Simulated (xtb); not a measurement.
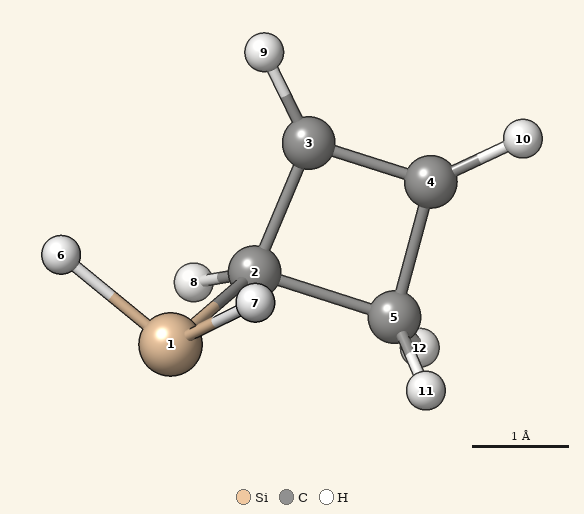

Figure 1. The structure (ball-and-stick view, seen at a tilt; atoms are numbered from 1 in the order of the input).

**Energy and gradient calculation, with input and output: C$_{4}$H$_{7}$Si (charge −1) (part 1 of 2)**

System: C$_{4}$H$_{7}$Si, charge −1.
Method: GFN1-xTB (xtb 6.7.1).

The run did not end well. The geometry comes from this level: GFN2-xTB.

## Input (mol.xyz)
```
12

Si     0.301170     1.147450     1.660330
C     -0.613550    -0.002610     0.429800
C     -0.461280     0.394040    -0.988990
C      0.297510    -0.659980    -1.313370
C      0.177370    -1.274530     0.052970
H     -0.449690     2.415590     1.473500
H      1.552130     1.444260     0.926110
H     -1.638860    -0.178040     0.774230
H     -0.772020     1.279000    -1.530800
H      0.885990    -0.944750    -2.177560
H      1.115890    -1.410950     0.595390
H     -0.394670    -2.209470     0.098390
```

Launch command:
```bash
xtb mol.xyz --json --gfn1 --chrg -1 --grad > run.log
```

## Log
```
* xtb version 6.7.1
   ID    Z sym.   atoms
    1   14 Si     1
    2    6 C      2-5
    3    1 H      6-12

           -------------------------------------------------
          |                Calculation Setup                |
           -------------------------------------------------

          program call               : xtb mol.xyz --json --gfn1 --chrg -1 --grad
          coordinate file            : mol.xyz
          omp threads                :                     1

########################################################################
[WARNING] Please study the warnings concerning your input carefully
-1- prog_main_parseArguments: The use of '--gfn1' is discouraged, please use '--gfn 1' next time
########################################################################

           -------------------------------------------------
          |                 G F N 1 - x T B                 |
           -------------------------------------------------

      * Hamiltonian:
        H0-scaling (s, p, d)           1.850000    2.250000    2.000000
        zeta-weighting                 0.000000
      * Dispersion:
        s8                             2.400000
        a1                             0.630000
        a2                             5.000000
        s9                             0.000000
      * Repulsion:
        kExp                           1.500000
        rExp                           1.000000
      * Coulomb:
        alpha                          2.000000
        third order                    atomic
        anisotropic                    false
      * Halogen bond correction:
        rad-scale                      1.300000
        damping                        0.440000

          ...................................................
          :                      SETUP                      :
          :.................................................:
          :  # basis functions                  40          :
          :  # atomic orbitals                  39          :
          :  # shells                           25          :
          :  # electrons                        28          :
          :  # halogen bonds                     0          :
          :  max. iterations                   250          :
          :  Hamiltonian                  GFN1-xTB          :
          :  restarted?                      false          :
          :  GBSA solvation                  false          :
          :  PC potential                    false          :
          :  electronic temp.          300.0000000     K    :
          :  accuracy                    1.0000000          :
          :  -> integral cutoff          0.2500000E+02      :
          :  -> integral neglect         0.1000000E-07      :
          :  -> SCF convergence          0.1000000E-05 Eh   :
          :  -> wf. convergence          0.2000000E-04 e    :
          :  Broyden damping             0.4000000          :
          :  net charge                         -1          :
          :  unpaired electrons                  0          :
          ...................................................

 iter      E             dE          RMSdq      gap      omega  full diag
   1    -14.3277486 -0.143277E+02  0.861E+00    3.83       0.0  T
   2    -14.4022799 -0.745313E-01  0.527E+00    3.46       1.0  T
   3    -14.4652261 -0.629462E-01  0.172E+00    3.77       1.0  T
   4    -14.6057041 -0.140478E+00  0.232E+00    3.83       1.0  T
   5    -14.4150511  0.190653E+00  0.124E+00    3.31       1.0  T
   6    -14.4026122  0.124389E-01  0.208E+00    3.11       1.0  T
   7    -19.3239579 -0.492135E+01  0.785E+00    0.91       1.0  T
   8    -15.3367467  0.398721E+01  0.394E+00    2.16       1.0  T
   9    -14.4333840  0.903363E+00  0.136E+00    3.61       1.0  T
  10    -14.4013896  0.319944E-01  0.218E+00    2.97       1.0  T
  11    -14.4054980 -0.410843E-02  0.282E+00    3.14       1.0  T
  12    -14.4018291  0.366889E-02  0.173E+00    2.96       1.0  T
  13    -14.4228339 -0.210048E-01  0.130E+00    3.46       1.0  T
  14    -14.4898102 -0.669763E-01  0.169E+00    3.98       1.0  T
  15    -14.4693552  0.204550E-01  0.157E+00    3.93       1.0  T
  16    -14.4372658  0.320894E-01  0.137E+00    3.69       1.0  T
  17    -14.4129643  0.243014E-01  0.131E+00    3.28       1.0  T
  18    -14.4049284  0.803590E-02  0.146E+00    3.09       1.0  T
  19    -14.4087436 -0.381515E-02  0.135E+00    3.19       1.0  T
  20    -14.4248791 -0.161356E-01  0.131E+00    3.51       1.0  T
  21    -14.5554061 -0.130527E+00  0.207E+00    3.88       1.0  T
  22    -17.9650259 -0.340962E+01  0.676E+00    1.02       1.0  T
  23   -124.2023451 -0.106237E+03  0.295E+01    0.44       1.0  T
  24    -78.4407724  0.457616E+02  0.247E+01    0.40       1.0  T
  25    -14.4005373  0.640402E+02  0.164E+00    3.33       1.0  T
  26   -158.5215431 -0.144121E+03  0.398E+01    1.02       1.0  T
  27    -82.3250777  0.761965E+02  0.306E+01    0.98       1.0  T
  28   -182.4036302 -0.100079E+03  0.475E+01    0.81       1.0  T
  29   -177.2312355  0.517239E+01  0.646E+01    2.68       1.0  T
  30   -177.2683089 -0.370734E-01  0.643E+01    2.68       1.0  T
  31   -177.6216005 -0.353292E+00  0.635E+01    2.73       1.0  T
  32   -175.1668435  0.245476E+01  0.731E+01    2.29       1.0  T
  33   -177.3658448 -0.219900E+01  0.638E+01    2.74       1.0  T
  34   -176.5942806  0.771564E+00  0.673E+01    2.61       1.0  T
  35   -176.7490303 -0.154750E+00  0.670E+01    2.64       1.0  T
  36   -176.8791053 -0.130075E+00  0.641E+01    2.59       1.0  T
  37   -175.4660251  0.141308E+01  0.647E+01    2.01       1.0  T
  38   -175.2204700  0.245555E+00  0.642E+01    1.88       1.0  T
  39   -175.4035981 -0.183128E+00  0.635E+01    1.81       1.0  T
  40   -174.7394003  0.664198E+00  0.579E+01    0.97       1.0  T
  41   -174.8736503 -0.134250E+00  0.583E+01    1.09       1.0  T
  42   -174.4515654  0.422085E+00  0.564E+01    0.86       1.0  T
  43   -174.9117924 -0.460227E+00  0.443E+01    0.93       1.0  T
  44    -60.4585055  0.114453E+03  0.277E+01    0.79       1.0  T
  45   -185.0072597 -0.124549E+03  0.403E+01    0.31       1.0  T
  46   -180.1595594  0.484770E+01  0.609E+01    1.66       1.0  T
  47   -177.7329241  0.242664E+01  0.834E+01    1.95       1.0  T
  48   -177.4808972  0.252027E+00  0.863E+01    1.83       1.0  T
  49   -178.3511353 -0.870238E+00  0.549E+01    1.77       1.0  T
  50   -185.9718198 -0.762068E+01  0.318E+01    0.78       1.0  T
  51   -183.6533047  0.231852E+01  0.295E+01    0.38       1.0  T
  52   -184.1291955 -0.475891E+00  0.294E+01    0.23       1.0  T
  53   -184.4342529 -0.305057E+00  0.297E+01    0.53       1.0  T
  54   -183.8927120  0.541541E+00  0.298E+01    0.14       1.0  T
  55   -174.2379839  0.965473E+01  0.429E+01    0.37       1.0  T
  56   -175.6653102 -0.142733E+01  0.516E+01    1.04       1.0  T
  57   -173.1207513  0.254456E+01  0.613E+01    1.98       1.0  T
  58   -174.5934067 -0.147266E+01  0.483E+01    1.46       1.0  T
  59   -173.7395881  0.853819E+00  0.462E+01    1.67       1.0  T
  60   -171.8638180  0.187577E+01  0.436E+01    1.67       1.0  T
  61   -171.2827785  0.581039E+00  0.433E+01    1.69       1.0  T
  62   -172.6213742 -0.133860E+01  0.463E+01    2.10       1.0  T
  63   -172.8896578 -0.268284E+00  0.480E+01    2.19       1.0  T
  64   -172.4583951  0.431263E+00  0.457E+01    2.09       1.0  T
  65   -171.2444192  0.121398E+01  0.441E+01    2.08       1.0  T
  66   -170.8984453  0.345974E+00  0.441E+01    2.09       1.0  T
  67   -170.1448755  0.753570E+00  0.442E+01    1.94       1.0  T
  68   -168.3488097  0.179607E+01  0.431E+01    1.83       1.0  T
  69   -168.6772919 -0.328482E+00  0.433E+01    1.84       1.0  T
  70   -169.0302858 -0.352994E+00  0.436E+01    1.81       1.0  T
  71   -169.0661986 -0.359128E-01  0.437E+01    1.82       1.0  T
  72   -169.0716768 -0.547826E-02  0.435E+01    1.80       1.0  T
  73   -169.0393297  0.323471E-01  0.435E+01    1.80       1.0  T
  74   -166.6833598  0.235597E+01  0.433E+01    1.61       1.0  T
  75   -159.0848002  0.759856E+01  0.439E+01    0.59       1.0  T
  76   -156.3474386  0.273736E+01  0.440E+01    0.15       1.0  T
  77   -158.5950961 -0.224766E+01  0.450E+01    0.39       1.0  T
  78   -157.1472709  0.144783E+01  0.449E+01    0.33       1.0  T
  79   -156.1374825  0.100979E+01  0.439E+01    0.28       1.0  T
  80   -156.0139474  0.123535E+00  0.438E+01    0.28       1.0  T
  81   -155.9785712  0.353763E-01  0.439E+01    0.31       1.0  T
  82   -136.4094328  0.195691E+02  0.385E+01    0.85       1.0  T
  83     -3.1665633  0.133243E+03  0.135E+01    1.73       1.0  T
  84    -12.9340808 -0.976752E+01  0.176E+01    1.53       1.0  T
  85   -183.4406160 -0.170507E+03  0.431E+01    3.02       1.0  T
  86   -156.1347956  0.273058E+02  0.248E+01    2.18       1.0  T
  87    -31.2989524  0.124836E+03  0.374E+01    1.69       1.0  T
  88     -1.3191416  0.299798E+02  0.272E+01    3.50       1.0  T
  89   -155.0249569 -0.153706E+03  0.272E+01    2.73       1.0  T
  90     -9.7659608  0.145259E+03  0.226E+01    0.08       1.0  T
  91   -153.8994236 -0.144133E+03  0.274E+01    2.18       1.0  T
  92    -87.6716400  0.662278E+02  0.221E+01    1.67       1.0  T
  93     -0.5024178  0.871692E+02  0.286E+01    5.08       1.0  T
  94   -156.0498080 -0.155547E+03  0.283E+01    4.28       1.0  T
  95   -153.7589949  0.229081E+01  0.573E+01    3.14       1.0  T
  96   -157.5301703 -0.377118E+01  0.629E+01    0.91       1.0  T
  97     -2.4002857  0.155130E+03  0.195E+01    0.35       1.0  T
  98    -14.6312719 -0.122310E+02  0.144E+01    1.22       1.0  T
  99   -184.7754776 -0.170144E+03  0.323E+01    1.49       1.0  T
 100   -183.3984883  0.137699E+01  0.371E+01    1.82       1.0  T
 101     -4.1196789  0.179279E+03  0.134E+01    0.34       1.0  T
 102   -157.7138558 -0.153594E+03  0.552E+01    3.15       1.0  T
 103    -27.3345508  0.130379E+03  0.235E+01    0.19       1.0  T
 104    -13.3170310  0.140175E+02  0.108E+01    4.01       1.0  T
 105   -185.2843900 -0.171967E+03  0.332E+01    0.36       1.0  T
 106   -174.7597705  0.105246E+02  0.272E+01    1.09       1.0  T
 107   -154.7696564  0.199901E+02  0.273E+01    1.30       1.0  T
 108     -3.0893004  0.151680E+03  0.146E+01    1.37       1.0  T
 109   -156.3882981 -0.153299E+03  0.243E+01    0.75       1.0  T
 110    -75.8867647  0.805015E+02  0.183E+01    0.57       1.0  T
 111   -162.0551843 -0.861684E+02  0.253E+01    0.97       1.0  T
 112   -158.8251821  0.323000E+01  0.249E+01    1.20       1.0  T
 113   -150.7796288  0.804555E+01  0.254E+01    1.02       1.0  T
 114    -99.7277305  0.510519E+02  0.215E+01    0.84       1.0  T
 115   -152.5556252 -0.528279E+02  0.258E+01    0.43       1.0  T
 116   -147.6811574  0.487447E+01  0.261E+01    1.66       1.0  T
 117    -88.0347939  0.596464E+02  0.219E+01    1.78       1.0  T
 118   -153.9074909 -0.658727E+02  0.263E+01    0.88       1.0  T
 119   -151.5578270  0.234966E+01  0.262E+01    0.42       1.0  T
 120   -124.9054170  0.266524E+02  0.251E+01    1.60       1.0  T
 121   -146.8636686 -0.219583E+02  0.262E+01    0.40       1.0  T
 122   -149.1731928 -0.230952E+01  0.261E+01    0.33       1.0  T
 123   -145.4964804  0.367671E+01  0.259E+01    0.53       1.0  T
 124   -149.7262675 -0.422979E+01  0.260E+01    0.34       1.0  T
 125   -151.5182225 -0.179195E+01  0.258E+01    0.21       1.0  T
 126   -150.5114100  0.100681E+01  0.259E+01    0.50       1.0  T
```

The xtb run behind this (12 atoms in its input) lasted 0.26 s of wall time on one thread of Intel Xeon Platinum 8488C (Sapphire Rapids). The host was shared with other jobs, which can slow a run.
